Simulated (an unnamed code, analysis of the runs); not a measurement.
# Scatterers in a linear C chain, part 3 of 5

Which defect blocks the current most, and in which spin?

unnamed code; DFT PBE, plane waves, PAW; relaxation of a chain's period (the session's first sound run).

So far. Step 3 (Bands of the perfect wire): At the computed energy nearest the Fermi level there are 2 channels a spin, and the thermal average gives 2.00 G₀. Step 4 (Relaxation of the scattering region, 20 atoms, spin …): The largest force component on a free atom ends at 0.003 eV/Å, under the limit of 0.03. 

### 5. Transmission between the leads, 20 atoms, spin none

This step: DFT PBE, plane waves, PAW; transmission of a junction in a chain (unnamed code).

The cell is now read as a scatterer between two semi-infinite leads, named by two sites one period apart. The scattering states in its self-consistent potential are matched to the leads' states at each energy. One point across is taken, as for a wire in vacuum.

Contents of input.yaml:

```yaml
crystal:
  lattice:
    - [7.5, 0.0, 0.0]
    - [0.0, 7.5, 0.0]
    - [0.0, 0.0, 25.8046488107]
  atoms:
    - { symbol: C, position: [0.5, 0.5, 0.0] }
    - { symbol: C, position: [0.5, 0.5, 0.04970095] }
    - { symbol: C, position: [0.5, 0.5, 0.099401899] }
    - { symbol: C, position: [0.5, 0.5, 0.149102849] }
    - { symbol: C, position: [0.5, 0.5, 0.1987577154] }
    - { symbol: C, position: [0.5, 0.5, 0.2494211431] }
    - { symbol: C, position: [0.5, 0.5, 0.2989555748] }
    - { symbol: C, position: [0.5, 0.5, 0.3497010739] }
    - { symbol: C, position: [0.5, 0.5, 0.3991851494] }
    - { symbol: C, position: [0.5, 0.5, 0.6504702559] }
    - { symbol: C, position: [0.5, 0.5, 0.6999581558] }
    - { symbol: C, position: [0.5, 0.5, 0.7507009447] }
    - { symbol: C, position: [0.5, 0.5, 0.8002400917] }
    - { symbol: C, position: [0.5, 0.5, 0.850897151] }
    - { symbol: C, position: [0.5, 0.5, 0.900598101] }
    - { symbol: C, position: [0.5, 0.5, 0.95029905] }
    - { symbol: C, position: [0.5, 0.5, 0.449967012] }
    - { symbol: C, position: [0.5, 0.5, 0.499431153] }
    - { symbol: C, position: [0.5, 0.5, 0.5502246306] }
    - { symbol: C, position: [0.5, 0.5, 0.5996896631] }
kpoints:
  mp_grid: { grid: [1, 1, 5] }
scf:
  occupations: { method: fermi_dirac, width: 0.05 }
hamiltonian:
  xc: pbe
output:
  transmission:
    e_range: [-2, 2]
    de: 0.035
    kmesh: [1, 1]
    reduced_basis: true
    leads: [[15, 0]]
  dos: { projected: true, e_range: [-4, 3] }
  write_potential: true
  write_density: true
  volumetric_format: npy
  elf: true
```

Started as:

```console
> dft run input.yaml --threads 4 --pin off --max-ram 8192MiB --backend cpu --events-out ev --progress --plain --runs-dir out
```

Numbers of over 12 decimals in the logs are rounded to 6 here.

Log:

```text
[...]
Crystal: 20 atoms, lattice volume = 1451.511 Å³
Basis set: ecut = 420 eV, 28375 PW (Γ)
Bands: 60, of which v1, the nominal top of the filled ones, is band 40 counted from 1 (39 counted from 0)
Symmetry: 8 space group operations
[...]
k-points: 3 of 5 (time reversal used)
[...]
SCF iter   1: F=—  HF=-4999.128403 eV  |F-HF|=—  |Δ(HF+E_count)|=         —  Δρ=3.30e-3  dr2=8.32e-2  ethr=1.77e-3  ⟨swp⟩=7.3  Hψ=769  notcnv=0  defer=31
[...]
SCF iter   7: F=-4999.139031 eV  HF=-4999.139031 eV  |F-HF|=2.79e-8  |Δ(HF+E_count)|=   1.27e-6  Δρ=8.62e-7  dr2=8.48e-9  ethr=1.25e-10  ⟨swp⟩=34.0  Hψ=1478  notcnv=0
SCF 1 converged in 7 iterations: F = -4999.139031 eV  dr2 = 8.48e-9
[...]
transmission: 33 of 198 steps passed
transmission: 66 of 198 steps passed
[...]
transmission: 198 of 198 steps passed
WARN: The output density's exchange-correlation potential varies sharply where the density is thin. Do not read a vacuum level from v_tot or v_xc, or from such a field of the output density. On a cell that repeats whose density bears no net charge and no dipole along the vacuum's axis use v_es (v_loc + v_h of the components); under efield.dipole_correction with no amplitude use v_es + v_field, which holds any externa [...]
SCF converged after 7 iterations
Free energy (F): -4999.139031 eV
[...]
Internal energy: -4999.107356 eV  (E = F + TS)
E sigma→0 (E₀):  -4999.123193 eV
Entropy (-TS):   -0.031675 eV (-1.584 meV/atom)
Fermi energy:    -3.831360 eV
[...]
--- Band table (eV) ---
  k-point 0: bands = [... 36 lower, -5.6808, -5.6808, -3.9252, -3.9252, -3.7376, -3.7376, -1.6234, -1.6234, ... 16 higher]
  k-point 1: bands = [... 36 lower, -5.3585, -5.3585, -4.2443, -4.2443, -3.4037, -3.4037, -2.0709, -2.0709, ... 16 higher]
  k-point 2: bands = [... 36 lower, -5.0052, -5.0052, -4.6240, -4.6240, -2.9806, -2.9806, -2.5256, -2.5256, ... 16 higher]
--- Transmission ---
  basis      : 497 plane waves across, 33 finite elements along
  points     : 1, standing for a mesh of 1 x 1
[...]
crystal 0  : C1, at the sites [15, 0], period 1.2825 Å, over 10.26 Å; its Hamiltonian steps by up to 2.0 meV
[...]
filled         : 24.3 meV over the level at which it is neutral
    channels       : 2.000000e0 a spin
[...]
junction   : crystal 0 to crystal 0, 1.17 to 25.69 Å
    transmission   : 1.843293e0 a spin
    error estimate : 1.467318e-4 a spin from the reduction of the transverse basis, at the most 1.747256e-4 at -1.965000 eV
    conductance    : 2.5395e14 S/m² at 300 K (2.5395e14 on every other energy)
    error estimate : 0.0 % from the energy spacing and 0.0 % from band edges of the leads and from resonances (wavevectors taken as independent; lower de), 0.0 % from the reduction of the transverse basis, 0.0 % from the steps of its leads' Hamiltonians or their offsets (lay more layers), 0.0 % from the distance to neutral
    resistance     : 3.0793e-4 Ω µm² beyond half of each lead's own
```

Elapsed: 20 s, on 4 threads of Arm Neoverse V1, shared host; peak memory 1.5 GiB.

Numbers from this step:

```
energy at zero smearing                                      : -4999.1232 eV
transmission at the energy nearest the Fermi level, one spin : 1.843
step of the lead's Hamiltonian                               : 2 meV
conductance of the junction                                  : 1.844 G₀
```

The transmission, one spin by energy, zero at the Fermi level:

```
energy (eV)  transmission, one spin
    -2.0000                    1.99
    -1.7550                    1.99
    -1.5100                    2.00
    -1.2650                    1.99
    -0.9850                    1.96
    -0.7400                    1.92
    -0.4950                    1.88
    -0.2500                    1.85
    -0.0050                    1.84
     0.2400                    1.85
     0.4850                    1.88
     0.7650                    1.92
     1.0100                    1.95
     1.2550                    1.98
     1.5000                    2.00
     1.7450                    2.00
```

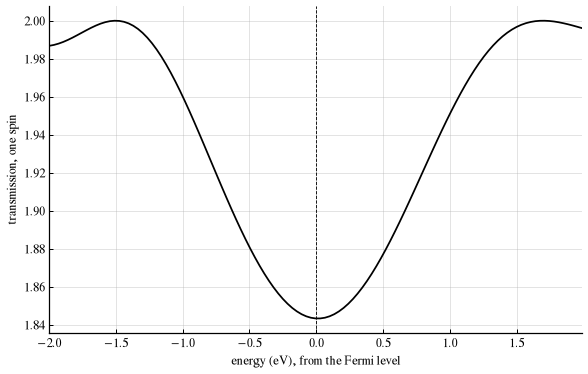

Transmission, one spin, plotted against energy.

The open channels of the lead, one spin stays at 2 for energy from -2 to 1.99 eV.

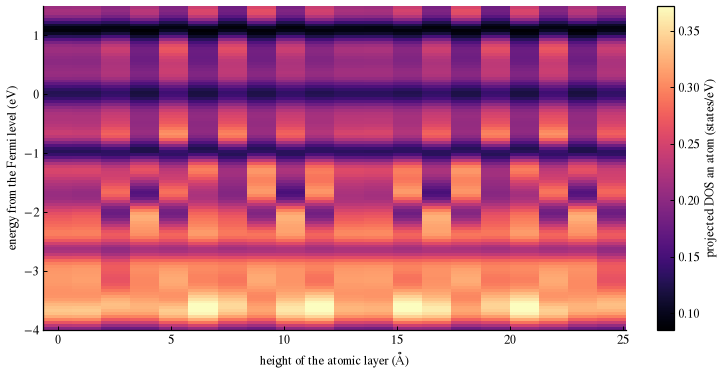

Projected DOS an atom over height of the atomic layer and energy from the Fermi level.  broadened by a Gaussian of 0.15 eV, since few k-points sample the long cell.

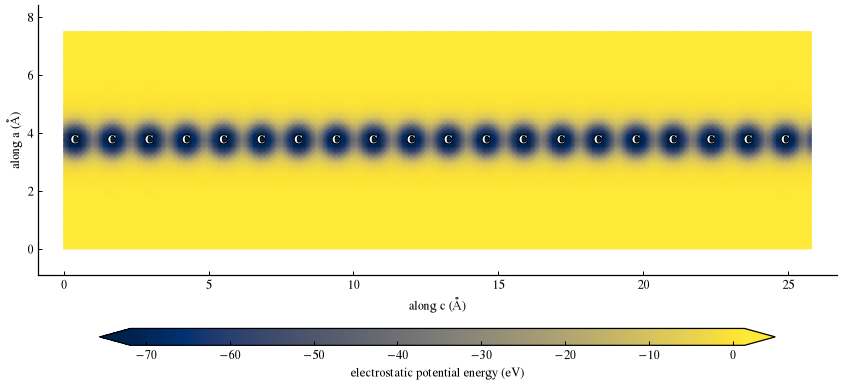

Electrostatic potential energy in the ca plane at fractional y = 0.500, with atoms of C within 0.2 Å of it. With pseudopotentials it is smooth inside the atoms' cores, unlike the true potential.

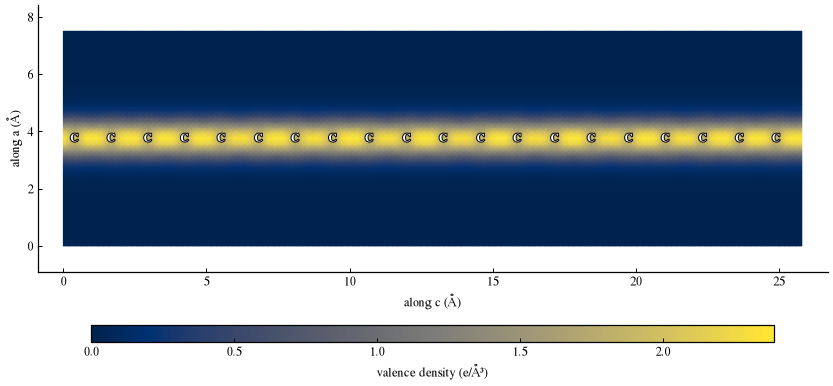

Valence density in the ca plane at fractional y = 0.500, with atoms of C within 0.2 Å of it. It is the smooth field of the valence electrons, not physical close to the nuclei.

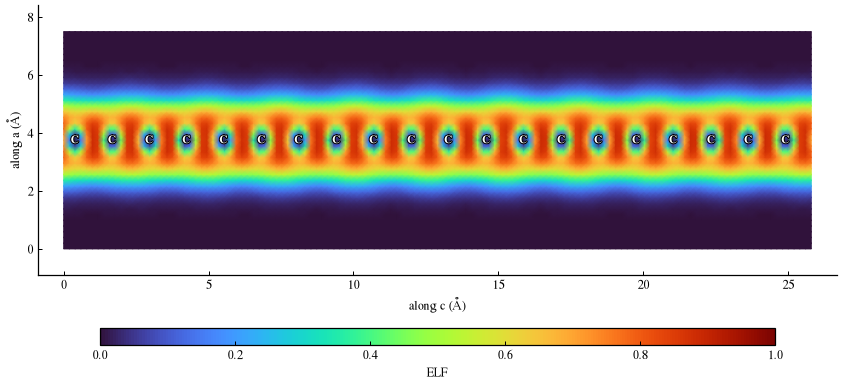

ELF in the ca plane at fractional y = 0.500, with atoms of C within 0.2 Å of it. It is the smooth field of the valence electrons, not physical close to the nuclei.

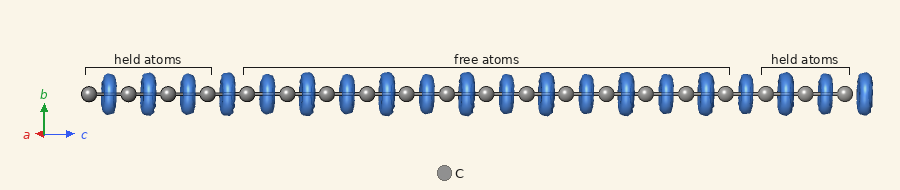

Surface of ELF = 0.81.

By hand: the program gives 2.5395 × 10^14 S/m² over the cell's cross-section of 56.25 Å² = 5.625 × 10^-19 m², so one cell conducts 1.428 × 10^-4 S. Divided by G0 = 2e²/h = 7.748 × 10^-5 S this is 1.84 G0, a resistance of 7.00 kΩ.

The conductance is 1.84 G₀, with 2 channels a spin open in the lead. The lead's Hamiltonian steps by 2.0 meV, which the program lets pass, though it counts in the error estimate.

### 6. Conductance and thermopower from T(E), 20 atoms

This step: Landauer integrals over the computed T(E), interpolated linearly between its energies (analysis of the runs above).

Conductance and thermopower are moments of T(E) over the thermal window; sliding the window along E stands for a gate that leaves T(E) rigid.

Numbers from this step:

```
conductance at 300 K, interpolated from T(E) : 1.844 G₀
thermopower at 300 K                         : 0.01476 μV/K
Lorenz number over L0                        : 1.0000
```

T(E) held rigid; rough near sharp steps of T(E). Table of conductance at 300 K by shift of the leads' level:

```
shift of the leads' level (eV)  conductance at 300 K (G₀)
                         -1.50                       2.00
                         -1.25                       1.99
                         -1.00                       1.96
                         -0.75                       1.92
                         -0.50                       1.88
                         -0.25                       1.85
                          0.00                       1.84
                          0.25                       1.85
                          0.50                       1.88
                          0.75                       1.91
                          1.00                       1.95
                          1.25                       1.98
                          1.50                       2.00
```

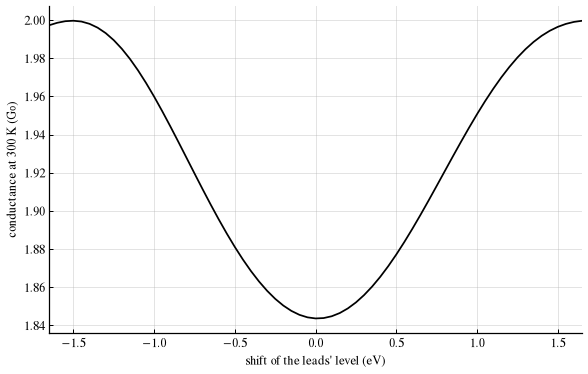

Conductance at 300 K against shift of the leads' level.

T(E) held rigid; rough near sharp steps of T(E). Table of thermopower at 300 K by shift of the leads' level:

```
shift of the leads' level (eV)  thermopower at 300 K (μV/K)
                         -1.50                      0.00692
                         -1.25                        0.302
                         -1.00                        0.552
                         -0.75                        0.630
                         -0.50                        0.531
                         -0.25                        0.305
                          0.00                       0.0148
                          0.25                       -0.275
                          0.50                       -0.496
                          0.75                       -0.588
                          1.00                       -0.525
                          1.25                       -0.345
                          1.50                       -0.132
```

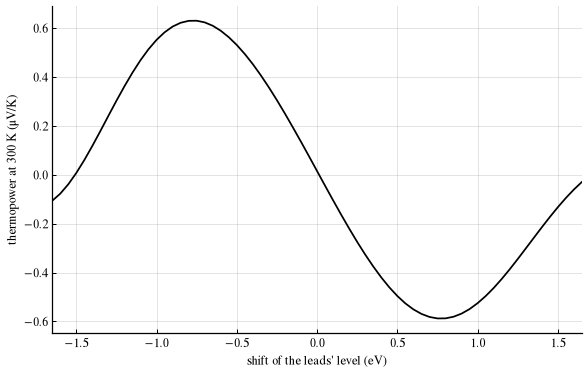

Thermopower at 300 K against shift of the leads' level.

The two levels move by half the bias each and T(E) is held rigid. Current from the zero-bias T(E) against bias:

```
bias (V)  current from the zero-bias T(E) (μA)
   0.000                                     0
   0.100                                  14.3
   0.200                                  28.6
   0.300                                  42.9
   0.400                                  57.2
   0.500                                  71.5
   0.600                                  85.9
   0.700                                   100
   0.800                                   115
   0.900                                   129
   1.000                                   144
   1.100                                   158
   1.200                                   173
   1.300                                   188
   1.400                                   202
   1.500                                   217
   1.600                                   232
   1.700                                   247
   1.800                                   262
   1.900                                   277
   2.000                                   292
```

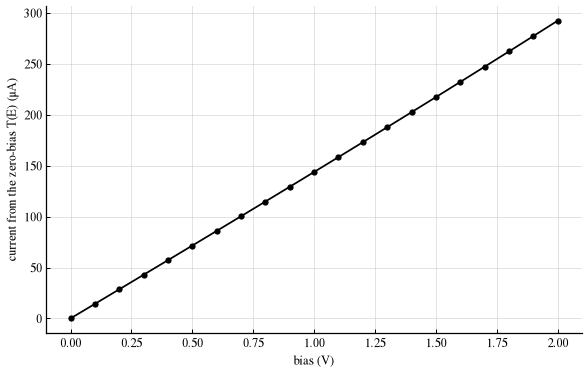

Current from the zero-bias T(E), plotted against bias.

By hand, Mott's formula: S = −(π²k²T/3e) d ln T/dE, and π²k²T/3e = 7.33 μV/K × eV at 300 K. The computed T is 1.84 at -0.075 eV and 1.84 at +0.065 eV, so d ln T/dE ≈ -0.00287 per eV and S ≈ 0.0210 μV/K, against 0.0148 from the integrals.

The thermopower is 0.0148 μV/K. The Lorenz ratio is 1.00, where the Wiedemann-Franz law gives 1. Moving the level by up to 0.1 eV either way gives -0.10 to 0.13 μV/K.

### 7. Transmission, 16 atoms, spin none

This step: DFT PBE, plane waves, PAW; transmission of a junction in a chain (unnamed code).

System of this step: linear C chain, one atom moved sideways, not relaxed. The cell holds 16 atoms: 16 C. Its edges and angles: a = 7.500 Å, b = 7.500 Å, c = 20.520 Å, α = 90.0°, β = 90.0°, γ = 90.0°. Regions: held atoms, 8 atoms (8 C); free atoms, 8 atoms (8 C). Vacuum lies along a and b. The structure's axis is c.

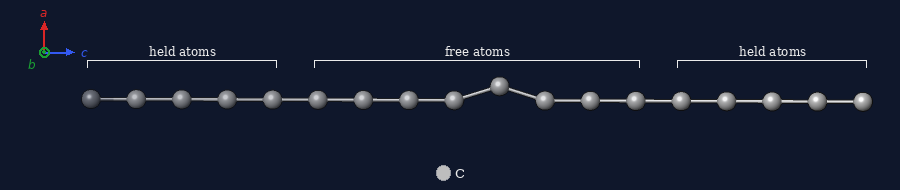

The cell of this step (carbon light grey). Some periodic images of atoms are drawn too.

The transmission is computed for this geometry in the same way.

Contents of input.yaml:

```yaml
crystal:
  lattice:
    - [7.5, 0.0, 0.0]
    - [0.0, 7.5, 0.0]
    - [0.0, 0.0, 20.5202488107]
  atoms:
    - { symbol: C, position: [0.5, 0.5, 0.0] }
    - { symbol: C, position: [0.5, 0.5, 0.0625] }
    - { symbol: C, position: [0.5, 0.5, 0.125] }
    - { symbol: C, position: [0.5, 0.5, 0.1875] }
    - { symbol: C, position: [0.5, 0.5, 0.25] }
    - { symbol: C, position: [0.5, 0.5, 0.3125] }
    - { symbol: C, position: [0.5, 0.5, 0.375] }
    - { symbol: C, position: [0.5, 0.5, 0.4375] }
    - { symbol: C, position: [0.553333333, 0.5, 0.5] }
    - { symbol: C, position: [0.5, 0.5, 0.5625] }
    - { symbol: C, position: [0.5, 0.5, 0.625] }
    - { symbol: C, position: [0.5, 0.5, 0.6875] }
    - { symbol: C, position: [0.5, 0.5, 0.75] }
    - { symbol: C, position: [0.5, 0.5, 0.8125] }
    - { symbol: C, position: [0.5, 0.5, 0.875] }
    - { symbol: C, position: [0.5, 0.5, 0.9375] }
kpoints:
  mp_grid: { grid: [1, 1, 6] }
scf:
  occupations: { method: fermi_dirac, width: 0.05 }
hamiltonian:
  xc: pbe
output:
  transmission:
    e_range: [-2, 2]
    de: 0.035
    kmesh: [1, 1]
    reduced_basis: true
    leads: [[15, 0]]
  dos: { projected: true, e_range: [-4, 3] }
  write_potential: true
  write_density: true
  volumetric_format: npy
```

Log:

```text
[...]
Crystal: 16 atoms, lattice volume = 1154.264 Å³
Basis set: ecut = 420 eV, 22613 PW (Γ)
Bands: 48, of which v1, the nominal top of the filled ones, is band 32 counted from 1 (31 counted from 0)
Symmetry: 4 space group operations
[...]
k-points: 4 of 6
[...]
SCF iter   1: F=—  HF=-3998.834101 eV  |F-HF|=—  |Δ(HF+E_count)|=         —  Δρ=3.16e-3  dr2=5.56e-2  ethr=1.77e-3  ⟨swp⟩=12.5  Hψ=1323  notcnv=0  defer=21
[...]
SCF iter   7: F=-3998.846904 eV  HF=-3998.846904 eV  |F-HF|=4.54e-9  |Δ(HF+E_count)|=   6.65e-8  Δρ=8.32e-7  dr2=2.80e-8  ethr=1.56e-10  ⟨swp⟩=25.0  Hψ=1073  notcnv=0
SCF 1 converged in 7 iterations: F = -3998.846904 eV  dr2 = 2.80e-8
[...]
transmission: 26 of 156 steps passed
transmission: 52 of 156 steps passed
[...]
transmission: 156 of 156 steps passed
[...]
SCF converged after 7 iterations
Free energy (F): -3998.846904 eV
[...]
Internal energy: -3998.806772 eV  (E = F + TS)
E sigma→0 (E₀):  -3998.826838 eV
Entropy (-TS):   -0.040132 eV (-2.508 meV/atom)
Fermi energy:    -3.837895 eV
[...]
--- Band table (eV) ---
  k-point 0: bands = [... 28 lower, -6.0863, -6.0548, -3.9221, -3.8382, -3.8086, -3.7949, -1.3176, -1.0181, ... 12 higher]
  k-point 1: bands = [... 28 lower, -5.7690, -5.7432, -4.2893, -4.2231, -3.4579, -3.3649, -1.6606, -1.4726, ... 12 higher]
  k-point 2: bands = [... 28 lower, -5.4230, -5.3890, -4.6806, -4.6280, -3.0285, -2.9132, -2.1121, -1.9651, ... 12 higher]
  k-point 3: bands = [... 28 lower, -5.0891, -5.0314, -5.0299, -5.0025, -2.6609, -2.4885, -2.4675, -2.4244, ... 12 higher]
--- Transmission ---
  basis      : 497 plane waves across, 26 finite elements along
  points     : 1, standing for a mesh of 1 x 1
[...]
filled         : 0.2 meV under the level at which it is neutral
    channels       : 2.000000e0 a spin
[...]
junction   : crystal 0 to crystal 0, 0.11 to 19.35 Å
    transmission   : 1.988110e0 a spin
[...]
conductance    : 2.7385e14 S/m² at 300 K (2.7384e14 on every other energy)
[...]
resistance     : 2.1825e-5 Ω µm² beyond half of each lead's own
```

Wall time 17 s (4 threads); peak memory 1.2 GiB; 56 s of CPU time.

This step gave:

- energy at zero smearing: -3998.8268 eV
- transmission at the energy nearest the Fermi level, one spin: 1.988
- step of the lead's Hamiltonian: 4.1 meV
- conductance of the junction: 1.988 G₀

Transmission, one spin against energy, zero at the Fermi level:

```
energy (eV)  transmission, one spin
    -2.0000                    1.99
    -1.7550                    1.99
    -1.5100                    1.99
    -1.2650                    1.99
    -0.9850                    1.99
    -0.7400                    1.99
    -0.4950                    1.99
    -0.2500                    1.99
    -0.0050                    1.99
     0.2400                    1.99
     0.4850                    1.98
     0.7650                    1.97
     1.0100                    1.97
     1.2550                    1.96
     1.5000                    1.95
     1.7450                    1.94
```

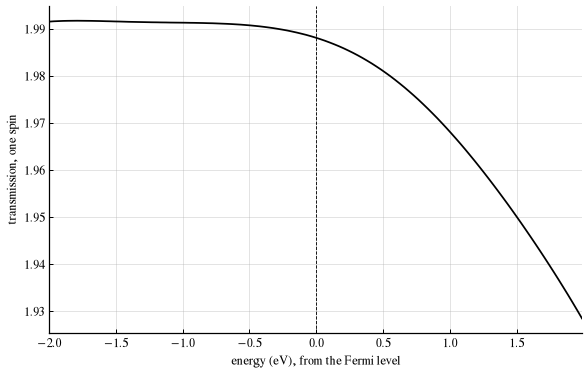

Transmission, one spin against energy.

The open channels of the lead, one spin stays at 2 for energy from -2 to 1.99 eV.

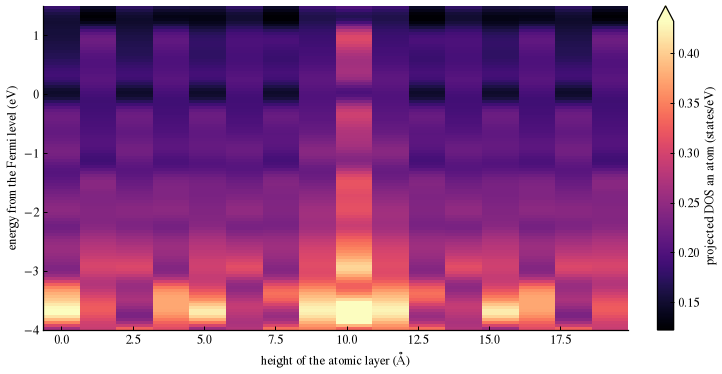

Projected DOS an atom over height of the atomic layer and energy from the Fermi level. Layers: C C C C C C C C C C C C C C C C (hydrogen named only where alone); broadened by a Gaussian of 0.15 eV, since few k-points sample the long cell.

The conductance is 1.99 G₀, with 2 channels a spin open in the lead. The lead's Hamiltonian steps by 4.1 meV, which the program lets pass, though it counts in the error estimate.

[end of part 3 of 5]

[Logs are printed without paths, hosts, clocks, repeated set-up lines and the standing remarks that a program may print on its own settings, such as how far it seeks lower states.]

[Hosts, paths, dates, database ids (printed as entryN), source tags and the programs' standing remarks are cut or masked in the printed files.]
